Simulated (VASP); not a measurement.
# InSe monolayer and its bilayer, part 4 of 5

Aim: relax InSe monolayer, place its levels against the vacuum, then find how two sheets stack and bind.

VASP 6.6.1, plane waves and PAW; the level of theory is named at each step.

So far. Step 10 (A rigid stacking): Energy at zero smearing: -30.41667 eV.

## (11) A rigid stacking

Level of this step: PBE with D3(BJ); plane waves and PAW (In, Se) (VASP).

INCAR reads:

```
SYSTEM = InSe
PREC = Normal
ENCUT = 350
EDIFF = 1E-05
NELM = 120
ISMEAR = 0
SIGMA = 0.03
LREAL = .FALSE.
ALGO = Fast
GGA = PE
IVDW = 12
NBANDS = 26
LORBIT = 11
LWAVE = .FALSE.
LCHARG = .FALSE.
KPAR = 4
IDIPOL = 3
LDIPOL = .TRUE.
DIPOL = 0.5 0.5 0.5
```

POSCAR reads:

```
InSe
1.0
    4.0377204480      0.0000000000      0.0000000000
   -2.0188602240      3.4967684814      0.0000000000
    0.0000000000      0.0000000000     30.8909184944
In Se
4 4
Direct
    0.3333333300      0.6666666700      0.3174014700
    0.3333333300      0.6666666700      0.4075837400
    0.0000000000      1.0000000000      0.5924162600
    0.0000000000      1.0000000000      0.6825985300
    0.6666666700      0.3333333300      0.2751617800
    0.6666666700      0.3333333300      0.4498234400
    0.6666666700      0.3333333300      0.5501765600
    0.6666666700      0.3333333300      0.7248382200
```

KPOINTS reads:

```
Automatic mesh
0
Gamma
9 9 1
0 0 0
```

Potentials, in the order of the species: In and Se (PBE family, release 64).

Command:

```console
mpirun -np 4 vasp_std
```

What it wrote:

```text
[... set-up lines as in an earlier step ...]
 entering main loop
       N       E                     dE             d eps       ncg     rms          rms(c)
DAV:   1     0.197462180324E+03    0.19746E+03   -0.94439E+03   624   0.743E+02
DAV:   2    -0.170158120134E+01   -0.19916E+03   -0.19337E+03   886   0.152E+02
DAV:   3    -0.282984380619E+02   -0.26597E+02   -0.26391E+02   758   0.616E+01
DAV:   4    -0.291325916683E+02   -0.83415E+00   -0.83215E+00   834   0.129E+01
[...]
RMM:  12    -0.281599234669E+02    0.14137E-04   -0.19769E-04   809   0.594E-02    0.249E-02
RMM:  13    -0.281600052460E+02   -0.81779E-04   -0.14305E-04   769   0.464E-02    0.199E-02
RMM:  14    -0.281600041201E+02    0.11259E-05   -0.22421E-05   594   0.197E-02
   1 F= -.30195416E+02 E0= -.30195416E+02  d E =-.311724E-11
```

Run time: 28 s. Hardware: 4 MPI ranks of AMD EPYC 7R43, shared host; peak memory 0.89 GiB; 1.7 min of CPU time.

From OUTCAR (step 11):

```text
 Edisp (eV)   -2.03541

  Total      -0.04988    -0.04988     2.26871    -0.00000     0.00000     0.00000
  in kB      -0.18323    -0.18323     8.33403    -0.00000     0.00000     0.00000
  external pressure =        2.66 kB  Pullay stress =        0.00 kB

 POSITION                                       TOTAL-FORCE (eV/Angst)
 -----------------------------------------------------------------------------------
     -0.00000      2.33118      9.80482         0.000000     -0.000000     -0.021095
     -0.00000      2.33118     12.59064         0.000000      0.000000     -0.140796
      0.00000      0.00000     18.30028        -0.000000      0.000000      0.140796
      0.00000      0.00000     21.08610        -0.000000      0.000000      0.021095
      2.01886      1.16559      8.50000        -0.000000     -0.000000      0.009560
      2.01886      1.16559     13.89546         0.000000     -0.000000     -0.448109
      2.01886      1.16559     16.99546        -0.000000      0.000000      0.448109
      2.01886      1.16559     22.39092         0.000000      0.000000     -0.009560
 -----------------------------------------------------------------------------------
    total drift:                               -0.000032      0.000019      0.000000

  FREE ENERGIE OF THE ION-ELECTRON SYSTEM (eV)
  ---------------------------------------------------
  free  energy   TOTEN  =       -30.1954157843 eV

  energy  without entropy=      -30.1954157843  energy(sigma->0) =      -30.19541578

[... 2 parts as in an earlier step ...]

[... 1 further part left out ...]
[key lines of the parts left out:]
E-fermi :  -0.9184
```

Energy at zero smearing: -30.19542 eV.

## (12) A rigid stacking

INCAR is that of step 11.

POSCAR reads:

```
InSe
1.0
    4.0377204480      0.0000000000      0.0000000000
   -2.0188602240      3.4967684814      0.0000000000
    0.0000000000      0.0000000000     30.8909184944
In Se
4 4
Direct
    0.3333333300      0.6666666700      0.3174014700
    0.3333333300      0.6666666700      0.4075837400
    0.3333333300      0.6666666700      0.5924162600
    0.3333333300      0.6666666700      0.6825985300
    0.6666666700      0.3333333300      0.2751617800
    0.6666666700      0.3333333300      0.4498234400
    1.0000000000      0.0000000000      0.5501765600
    1.0000000000      0.0000000000      0.7248382200
```

KPOINTS is that of step 11.

Command:

```console
mpirun -np 4 vasp_std
```

What it wrote:

```text
[... set-up lines as in an earlier step ...]
 entering main loop
       N       E                     dE             d eps       ncg     rms          rms(c)
DAV:   1     0.196072774900E+03    0.19607E+03   -0.94464E+03   624   0.743E+02
DAV:   2    -0.244770151474E+01   -0.19852E+03   -0.19236E+03   882   0.152E+02
DAV:   3    -0.285742982417E+02   -0.26127E+02   -0.25905E+02   824   0.610E+01
DAV:   4    -0.293604290530E+02   -0.78613E+00   -0.78428E+00   760   0.126E+01
[...]
RMM:  12    -0.283765293887E+02    0.43897E-04   -0.25128E-04   800   0.652E-02    0.222E-02
RMM:  13    -0.283766045601E+02   -0.75171E-04   -0.17258E-04   775   0.466E-02    0.191E-02
RMM:  14    -0.283765972859E+02    0.72742E-05   -0.24188E-05   588   0.209E-02
   1 F= -.30420456E+02 E0= -.30420456E+02  d E =-.242575E-12
```

Elapsed: 28 s, on 4 MPI ranks; peak memory 0.89 GiB.

OUTCAR, selected parts (step 12):

```text
 Edisp (eV)   -2.04386

  Total      -0.07176    -0.07176    -0.36165    -0.00000     0.00000     0.00000
  in kB      -0.26361    -0.26361    -1.32851    -0.00000     0.00000     0.00000
  external pressure =       -0.62 kB  Pullay stress =        0.00 kB

 POSITION                                       TOTAL-FORCE (eV/Angst)
 -----------------------------------------------------------------------------------
     -0.00000      2.33118      9.80482         0.000000     -0.000000     -0.005836
     -0.00000      2.33118     12.59064         0.000000     -0.000000      0.043363
     -0.00000      2.33118     18.30028        -0.000000      0.000000     -0.043363
     -0.00000      2.33118     21.08610        -0.000000      0.000000      0.005836
      2.01886      1.16559      8.50000        -0.000000      0.000000      0.005975
      2.01886      1.16559     13.89546        -0.000000      0.000000      0.020285
      0.00000      0.00000     16.99546         0.000000      0.000000     -0.020285
      0.00000      0.00000     22.39092         0.000000      0.000000     -0.005975
 -----------------------------------------------------------------------------------
    total drift:                               -0.000015      0.000009      0.000000

  FREE ENERGIE OF THE ION-ELECTRON SYSTEM (eV)
  ---------------------------------------------------
  free  energy   TOTEN  =       -30.4204562807 eV

  energy  without entropy=      -30.4204562807  energy(sigma->0) =      -30.42045628

[... 2 parts as in an earlier step ...]

[... 1 further part left out ...]
[key lines of the parts left out:]
E-fermi :  -1.1584
```

Energy at zero smearing: -30.42046 eV.

## (13) Relaxing the bilayer

The lowest stacking relaxes at the monolayer's lattice.

Changes to INCAR since step 12:

```diff
@@ -3,3 +3,3 @@
 ENCUT = 350
-EDIFF = 1E-05
+EDIFF = 1E-06
 NELM = 120
@@ -16,2 +16,8 @@
 KPAR = 4
+IBRION = 2
+NSW = 50
+ISIF = 2
+EDIFFG = -0.015
+POTIM = 0.4
+MAXMIX = 40
 IDIPOL = 3
```

POSCAR is that of step 12.

KPOINTS is that of step 12.

Command:

```console
mpirun -np 4 vasp_std
```

What it wrote:

```text
[... set-up lines as in an earlier step ...]
 entering main loop
       N       E                     dE             d eps       ncg     rms          rms(c)
[... 5 cycles as in an earlier step ...]
RMM:   6    -0.284867353133E+02    0.89622E+00   -0.12751E+00   624   0.349E+00    0.549E+00
RMM:   7    -0.284184820313E+02    0.68253E-01   -0.11194E+00   624   0.319E+00    0.133E+00
RMM:   8    -0.283768288942E+02    0.41653E-01   -0.17364E-01   624   0.159E+00    0.278E-01
RMM:   9    -0.283759844194E+02    0.84447E-03   -0.15140E-02   650   0.595E-01    0.239E-01
RMM:  10    -0.283763303080E+02   -0.34589E-03   -0.33693E-03   682   0.223E-01    0.139E-01
RMM:  11    -0.283765737751E+02   -0.24347E-03   -0.76879E-04   631   0.126E-01    0.488E-02
RMM:  12    -0.283765291447E+02    0.44630E-04   -0.24947E-04   637   0.653E-02    0.222E-02
RMM:  13    -0.283766055266E+02   -0.76382E-04   -0.17926E-04   636   0.473E-02    0.195E-02
RMM:  14    -0.283765977454E+02    0.77812E-05   -0.25800E-05   657   0.211E-02    0.872E-03
RMM:  15    -0.283766274661E+02   -0.29721E-04   -0.22956E-05   620   0.163E-02    0.713E-03
RMM:  16    -0.283766636965E+02   -0.36230E-04   -0.90953E-06   542   0.948E-03    0.730E-03
RMM:  17    -0.283766739518E+02   -0.10255E-04   -0.26444E-06   444   0.504E-03    0.301E-03
RMM:  18    -0.283766808770E+02   -0.69252E-05   -0.37004E-06   493   0.543E-03    0.117E-03
RMM:  19    -0.283766862963E+02   -0.54193E-05   -0.62159E-07   408   0.285E-03    0.120E-03
RMM:  20    -0.283766883329E+02   -0.20366E-05   -0.15002E-07   281   0.137E-03    0.582E-04
RMM:  21    -0.283766926289E+02   -0.42960E-05   -0.44004E-07   387   0.202E-03    0.871E-04
RMM:  22    -0.283766945041E+02   -0.18752E-05   -0.64269E-08   224   0.110E-03    0.647E-04
RMM:  23    -0.283766949670E+02   -0.46296E-06   -0.36715E-08   222   0.110E-03
   1 F= -.30420554E+02 E0= -.30420554E+02  d E =-.304206E+02
 curvature:   0.00 expect dE= 0.000E+00 dE for cont linesearch  0.000E+00
 trial: gam= 0.00000 g(F)=  0.183E-03 g(S)=  0.000E+00 ort = 0.000E+00 (trialstep = 0.100E+01)
 search vector abs. value=  0.183E-03
 bond charge predicted
       N       E                     dE             d eps       ncg     rms          rms(c)
DAV:   1    -0.283768115351E+02   -0.11703E-03   -0.16794E-03   784   0.169E-01    0.173E-02
RMM:   2    -0.283768326881E+02   -0.21153E-04   -0.15016E-04   624   0.475E-02    0.367E-02
RMM:   3    -0.283768161044E+02    0.16584E-04   -0.71936E-05   624   0.310E-02    0.573E-03
RMM:   4    -0.283768172946E+02   -0.11903E-05   -0.17239E-05   632   0.143E-02    0.375E-03
RMM:   5    -0.283768189127E+02   -0.16180E-05   -0.22347E-06   454   0.575E-03    0.178E-03
RMM:   6    -0.283768188982E+02    0.14433E-07   -0.56908E-07   395   0.303E-03
   2 F= -.30420714E+02 E0= -.30420714E+02  d E =-.159692E-03
[... from here on, the cycles between the ionic steps are left out ...]
   3 F= -.30420904E+02 E0= -.30420904E+02  d E =-.349874E-03
   4 F= -.30421015E+02 E0= -.30421015E+02  d E =-.111458E-03
   5 F= -.30421308E+02 E0= -.30421308E+02  d E =-.404640E-03
   6 F= -.30421703E+02 E0= -.30421703E+02  d E =-.799091E-03
   7 F= -.30421723E+02 E0= -.30421723E+02  d E =-.819136E-03
   8 F= -.30421841E+02 E0= -.30421841E+02  d E =-.937326E-03
   9 F= -.30422170E+02 E0= -.30422170E+02  d E =-.329187E-03
  10 F= -.30422932E+02 E0= -.30422932E+02  d E =-.109051E-02
  11 F= -.30423402E+02 E0= -.30423402E+02  d E =-.156051E-02
  12 F= -.30423509E+02 E0= -.30423509E+02  d E =-.107187E-03
  13 F= -.30423846E+02 E0= -.30423846E+02  d E =-.443882E-03
  14 F= -.30424474E+02 E0= -.30424474E+02  d E =-.107240E-02
  15 F= -.30425526E+02 E0= -.30425526E+02  d E =-.212392E-02
  16 F= -.30426776E+02 E0= -.30426776E+02  d E =-.337415E-02
  17 F= -.30425377E+02 E0= -.30425377E+02  d E =-.197509E-02
  18 F= -.30426942E+02 E0= -.30426942E+02  d E =-.354038E-02
  19 F= -.30427591E+02 E0= -.30427591E+02  d E =-.649358E-03
  20 F= -.30427851E+02 E0= -.30427851E+02  d E =-.908537E-03
  21 F= -.30427874E+02 E0= -.30427874E+02  d E =-.931730E-03
  22 F= -.30428087E+02 E0= -.30428087E+02  d E =-.213097E-03
  23 F= -.30428289E+02 E0= -.30428289E+02  d E =-.415484E-03
  24 F= -.30428293E+02 E0= -.30428293E+02  d E =-.419516E-03
 curvature:  -3.12 expect dE=-0.161E-03 dE for cont linesearch -0.332E-06
 trial: gam= 0.30566 g(F)=  0.517E-04 g(S)=  0.000E+00 ort =-0.502E-05 (trialstep = 0.204E+01)
 search vector abs. value=  0.707E-04
 bond charge predicted
       N       E                     dE             d eps       ncg     rms          rms(c)
DAV:   1    -0.283478866575E+02    0.55078E-04   -0.79530E-03   630   0.379E-01    0.370E-02
RMM:   2    -0.283479462065E+02   -0.59549E-04   -0.58715E-04   624   0.101E-01    0.116E-01
RMM:   3    -0.283479289212E+02    0.17285E-04   -0.11921E-04   625   0.486E-02    0.181E-02
RMM:   4    -0.283479216066E+02    0.73146E-05   -0.10857E-04   624   0.374E-02    0.169E-02
RMM:   5    -0.283479212048E+02    0.40179E-06   -0.12971E-05   618   0.162E-02    0.812E-03
RMM:   6    -0.283479213194E+02   -0.11463E-06   -0.18786E-06   426   0.656E-03
  25 F= -.30428329E+02 E0= -.30428329E+02  d E =-.358504E-04
 trial-energy change:   -0.000036  1 .order   -0.000033   -0.000102    0.000036
 step:   1.5115(harm=  1.5115)  dis= 0.00128  next Energy=   -30.428331 (dE=-0.379E-04)
 reached required accuracy - stopping structural energy minimisation
```

Elapsed: 6.2 min, on 4 MPI ranks; peak memory 1 GiB; 24 min of CPU time.

From OUTCAR (step 13):

```text
   NELECT =      36.0000    total number of electrons

 Edisp (eV)   -2.08035

 E-fermi :  -1.0519

 k-point     1 :       0.0000    0.0000    0.0000
  band No.  band energies     occupation
    ...
     14      -2.0122      2.00000
     15      -2.0122      2.00000
     16      -1.9677      2.00000
     17      -1.9677      2.00000
     18      -1.2936      2.00000
     19      -0.2064      0.00000
     20       0.5237      0.00000
     21       1.1981      0.00000
     22       1.3480      0.00000
     23       3.3789      0.00000
    ...

 Edisp (eV)   -2.08041

  Total       0.17454     0.17454    -0.05316    -0.00000     0.00000     0.00000
  in kB       0.64118     0.64118    -0.19528    -0.00000     0.00000     0.00000
  external pressure =        0.36 kB  Pullay stress =        0.00 kB

 POSITION                                       TOTAL-FORCE (eV/Angst)
 -----------------------------------------------------------------------------------
     -0.00000      2.33118      9.91300        -0.000000     -0.000000      0.007291
     -0.00000      2.33118     12.69973        -0.000000     -0.000000     -0.002311
     -0.00000      2.33118     18.19118         0.000000      0.000000      0.002311
     -0.00000      2.33118     20.97792         0.000000      0.000000     -0.007291
      2.01886      1.16559      8.60964         0.000000     -0.000000     -0.003809
      2.01886      1.16559     13.99976        -0.000000     -0.000000      0.002663
      0.00000      0.00000     16.89116         0.000000      0.000000     -0.002663
     -0.00000      0.00000     22.28128        -0.000000      0.000000      0.003809
 -----------------------------------------------------------------------------------
    total drift:                               -0.000015      0.000009      0.000000

  FREE ENERGIE OF THE ION-ELECTRON SYSTEM (eV)
  ---------------------------------------------------
  free  energy   TOTEN  =       -30.4283291507 eV

  energy  without entropy=      -30.4283291507  energy(sigma->0) =      -30.42832915

 vacuum level on the upper side and lower side of the slab         4.227         4.227

[... 8 parts as in an earlier step ...]

[... 11 further parts left out ...]
```

CONTCAR:

```
InSe
   1.00000000000000
     4.0377204480000000    0.0000000000000000    0.0000000000000000
    -2.0188602240000000    3.4967684814000002    0.0000000000000000
     0.0000000000000000    0.0000000000000000   30.8909184944000010
  In              Se
     4     4
Direct
     0.3333333300000021    0.6666666699999979    0.3209033786503094
     0.3333333300000021    0.6666666699999979    0.4111154835319876
     0.3333333300000021    0.6666666699999979    0.5888845164680124
     0.3333333300000021    0.6666666699999979    0.6790966213496908
     0.6666666699999979    0.3333333300000021    0.2787110584695962
     0.6666666699999979    0.3333333300000021    0.4531999400129513
     0.0000000000000000    0.0000000000000000    0.5468000599870486
     0.0000000000000000    0.0000000000000000    0.7212889415304039
```

The steps of the relaxation (22 of 25):

```
step  energy less that of the first step (eV)  largest force (eV/Å)
   1                                   0.0000                0.0432
   2                                  -0.0002                0.0280
   3                                  -0.0004                0.0411
   4                                  -0.0005                0.0391
   6                                  -0.0011                0.0277
   7                                  -0.0012                0.0672
   8                                  -0.0013                0.0500
   9                                  -0.0016                0.0419
  10                                  -0.0024                0.0518
  11                                  -0.0028                0.1151
  12                                  -0.0030                0.1141
  14                                  -0.0039                0.1036
  15                                  -0.0050                0.0891
  16                                  -0.0062                0.0772
  17                                  -0.0048                0.0961
  18                                  -0.0064                0.0825
  19                                  -0.0070                0.0485
  20                                  -0.0073                0.0451
  22                                  -0.0075                0.0258
  23                                  -0.0077                0.0164
  24                                  -0.0077                0.0175
  25                                  -0.0078                0.0073
```

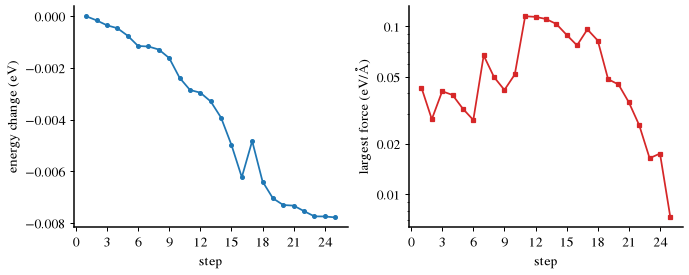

Energy and largest force along the relaxation.

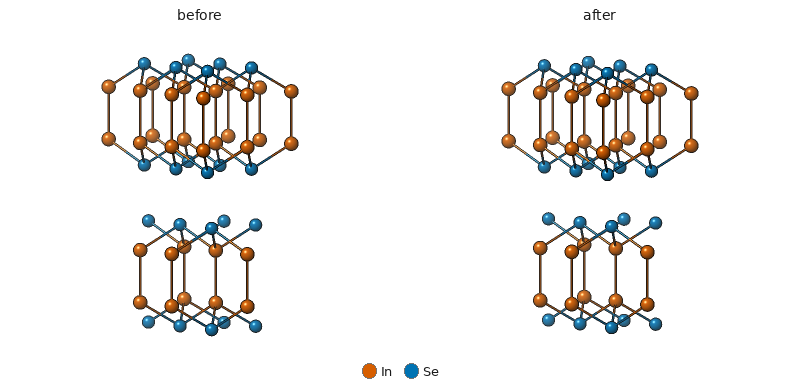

Before and after, at one scale.

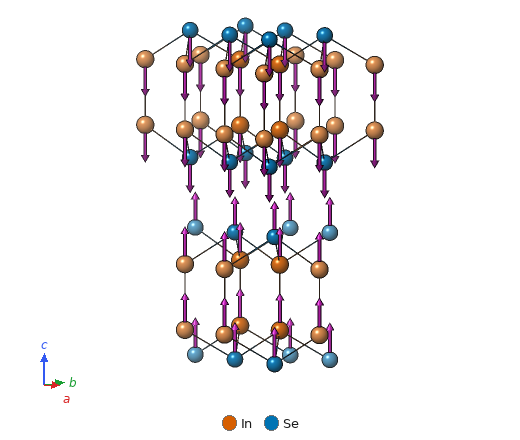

Displacements in the relaxation, exaggerated; the longest in the cell stands for 0.11 Å. 2×1×1 cells are drawn. Some periodic images of atoms are drawn too.

The atoms that moved most (Å):

```
atom     dx     dy      dz  length
 Se5  0.000  0.000   0.110   0.110
 Se8  0.000  0.000  -0.110   0.110
 In3  0.000  0.000  -0.109   0.109
 In2  0.000  0.000   0.109   0.109
 In1  0.000  0.000   0.108   0.108
 In4  0.000  0.000  -0.108   0.108
 Se6  0.000  0.000   0.104   0.104
 Se7  0.000  0.000  -0.104   0.104
```

Final coordinates:

```cif
data_structure
_symmetry_space_group_name_H-M 'P 1'
_symmetry_Int_Tables_number 1
_cell_length_a 4.0377
_cell_length_b 4.0377
_cell_length_c 30.8909
_cell_angle_alpha 90.000
_cell_angle_beta 90.000
_cell_angle_gamma 120.000
_cell_volume 436.15
loop_
_atom_site_label
_atom_site_type_symbol
_atom_site_fract_x
_atom_site_fract_y
_atom_site_fract_z
_atom_site_occupancy
In1 In 0.33333 0.66667 0.32090 1
In2 In 0.33333 0.66667 0.41112 1
In3 In 0.33333 0.66667 0.58888 1
In4 In 0.33333 0.66667 0.67910 1
Se5 Se 0.66667 0.33333 0.27871 1
Se6 Se 0.66667 0.33333 0.45320 1
Se7 Se 0.00000 0.00000 0.54680 1
Se8 Se 0.00000 0.00000 0.72129 1
```

This step gave:

```
electronic cycles              : 207
free energy (TOTEN)            : -30.43 eV
Fermi energy                   : -1.052 eV
gap on the k-mesh              : 1.019 eV
least direct gap on the k-mesh : 1.087 eV
```

The run ended after 25 ionic steps, 0.008 eV below its first step, once the forces on the free atoms met EDIFFG = -0.015.

(Continued in part 5 of 5.)

[Lines on the potential files, build, host, timing and source positions are cut from VASP's logs without a mark.]

[Logs are printed without paths, hosts, clocks, repeated set-up lines and the standing remarks that a program may print on its own settings, such as how far it seeks lower states.]

[Hosts, paths, dates, database ids (printed as entryN), source tags and the programs' standing remarks are cut or masked in the printed files.]

[Runs that stopped without an error message from VASP are left out.]

[In band tables of VASP the shares of atoms and orbitals are scaled to a sum of 1 inside the atoms' spheres.]
